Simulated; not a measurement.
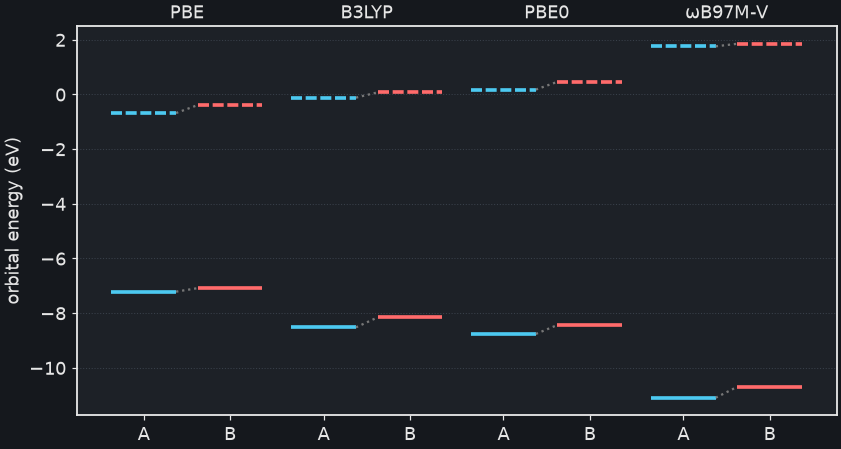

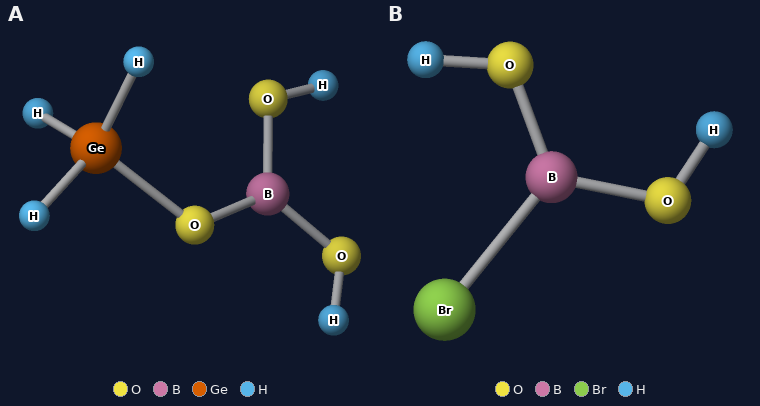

One change: A, BGeH₅O₃ (SMILES OB(O)[O][GeH3]), becomes B, BH₂O₂Br (SMILES OB(O)Br). GeH₃O (bound through O) on B is replaced by Br. HOMO (solid) and LUMO (dashed) computed in def2-TZVPP at PBE0-D4/def2-TZVP geometries, both minima by their frequencies, gas phase. Empty levels above zero depend strongly on the basis.

### What does the change do to HOMO and LUMO?

PBE: the HOMO rises by 0.13 eV, the LUMO rises by 0.29 eV, and the separation goes from 6.53 to 6.70 eV. B3LYP: the HOMO rises by 0.36 eV, the LUMO rises by 0.19 eV, and the separation goes from 8.40 to 8.23 eV. PBE0: the HOMO rises by 0.33 eV, the LUMO rises by 0.28 eV, and the separation goes from 8.94 to 8.90 eV. ωB97M-V: the HOMO rises by 0.40 eV, the LUMO rises by 0.09 eV, and the separation goes from 12.85 to 12.55 eV.

### Do the functionals agree on the effect?

They agree on the direction for both levels; the HOMO shift lies between 0.13 and 0.40 eV and the LUMO shift between 0.09 and 0.29 eV, while the separations themselves differ by up to 6.3 eV between functionals.

Note: one conformer of each flexible molecule.
